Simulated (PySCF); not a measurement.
**C$_{3}$H$_{10}$OSi (SiHMe2(OMe)): density, localisation and related maps**

```xyz
15

Si   -0.0042    0.4826    0.2821
H     0.0651    0.7194    1.7643
C     1.7155    0.0775   -0.3436
H     1.6987   -0.1359   -1.4243
H     2.1418   -0.7983    0.1703
H     2.3994    0.9249   -0.1747
C    -0.7271    1.9612   -0.5931
H    -1.7530    2.1563   -0.2461
H    -0.7613    1.7876   -1.6800
H    -0.1230    2.8632   -0.4079
O    -1.0558   -0.7863   -0.0057
C    -0.9263   -2.0564    0.5587
H    -0.0213   -2.5850    0.2025
H    -1.7998   -2.6653    0.2773
H    -0.8815   -2.0215    1.6642
```

Geometry: PBE0-D3(BJ)/def2-SVP.

Level of theory: PBE0/pcSseg-1, SCF density, gas phase, non-relativistic (PySCF).

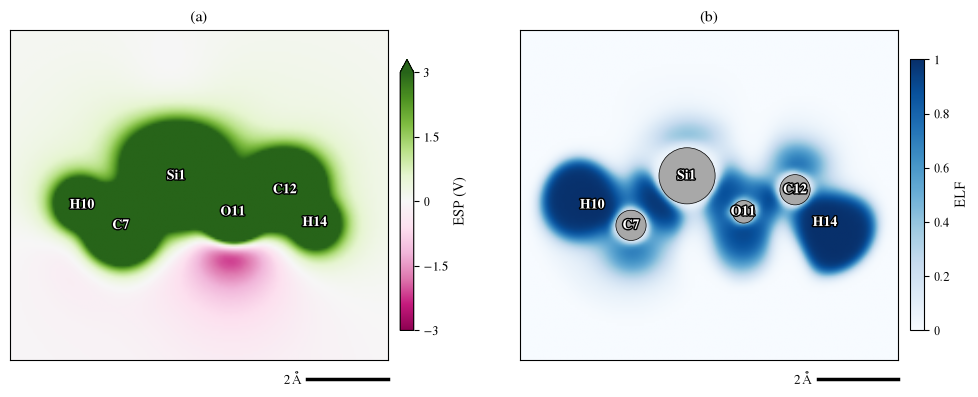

Figure 1. (a) electrostatic potential; (b) ELF on the plane of atoms C7, Si1 and O11. Grey discs cover the atomic cores in the ELF map.

### Interpret the plot.

- The plane passes through Si, C, H and O nuclei.
- C–O (1.40 Å): the ELF peaks at about 0.90 between the atoms, as expected for a shared but strongly polarised pair.
- Si–O (1.67 Å): the ELF peaks at about 0.85 between the atoms; a polar covalent bond.
- C–Si (1.86 Å): the ELF peaks at about 0.95 between the atoms (localised, covalent bonding).
- C–H (1.10 Å): the ELF climbs to about 1 towards the hydrogen, as it does in any bond to H (a covalent bond by its length).
- The ELF also peaks beside O11, away from the bonds: lone-pair regions.
- In this plane, outside the dense part of the molecule, the potential is most negative (−2.1 V) near O11.

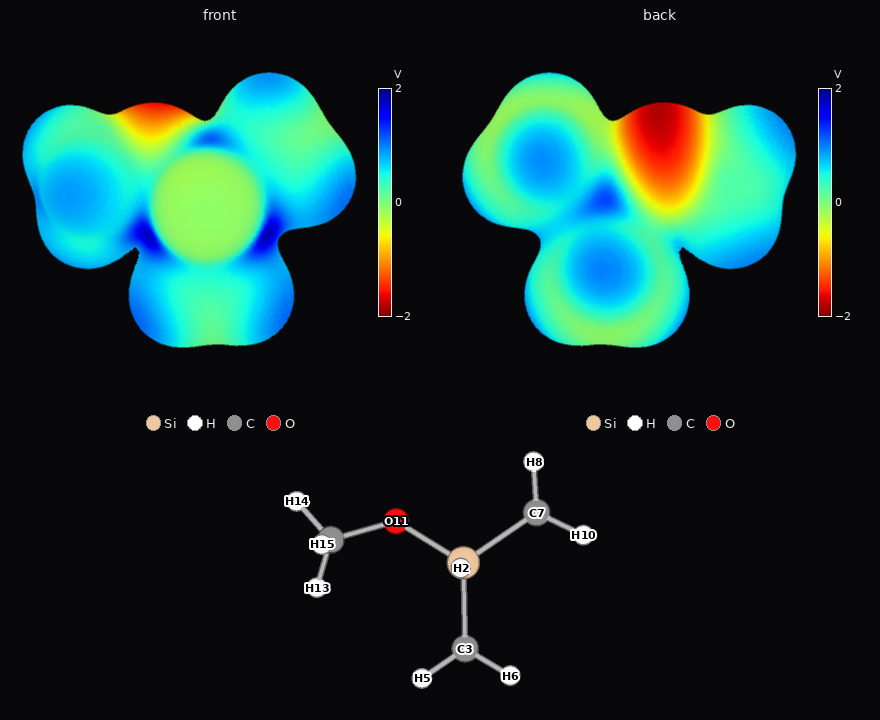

Figure 2. The electrostatic potential painted on the density surface at 0.004 e/bohr³, seen from the front and from behind; red is negative and blue positive. The bare structure is drawn below in the same view.

### Describe the electrostatic potential map.

The most negative region (about −1.8 V) lies over O11, the most positive (about +1.7 V) over Si1. O11 is a likely acceptor of a hydrogen bond.

The PBE0/pcSseg-1 NMR shielding run behind this (15 atoms in its input) took 33 s on one thread of Arm Neoverse N1, with a peak memory of 0.7 GiB. The host was shared, so the time is rough.
